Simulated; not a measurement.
# Relaxation around Bi on the B site in BN

Bi on the B site in BN, a crystal with space group P6₃mc: charge state −1, in a supercell of 128 atoms whose total spin moment was set to 1 μB. The atoms were relaxed with r²SCAN.

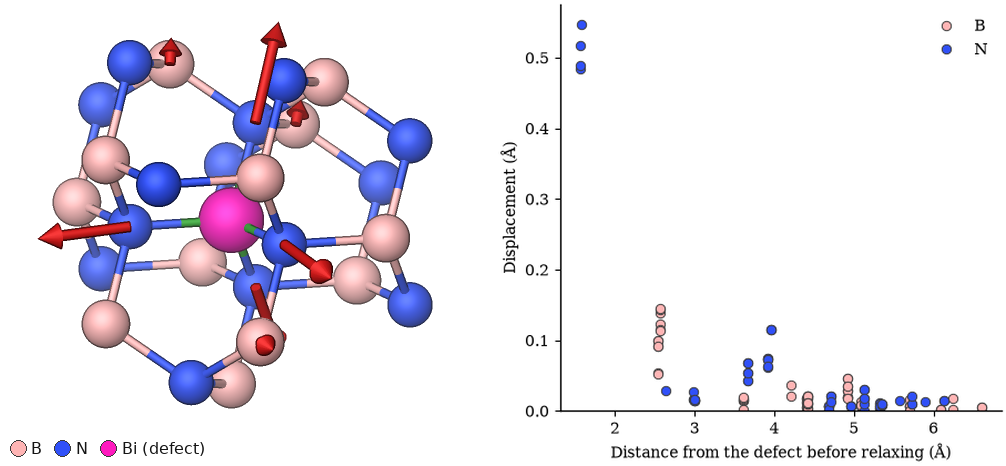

Left: the surroundings of the defect before relaxing, with arrows 3 times as long as the displacements. Right: how far each other atom moves.

The nearest neighbours of the Bi atom are four N. Their distance from it grows from 1.56 to 2.08 Å on average. They don't all do so alike: afterwards they lie between 2.04 and 2.16 Å away. Bi itself leaves the site's centre by 0.10 Å. The largest displacement of another atom is 0.55 Å; beyond 4.9 Å, half the shortest distance between a defect and its periodic image, no atom moves by more than 0.04 Å.

The run (relaxation of atoms, r2SCAN, spin-polarised, BiB63N64, 128 atoms, charge -1, k-mesh 1×1×1, cutoff 500 eV) took 12 min on 4 threads of Arm Neoverse V1, shared host.
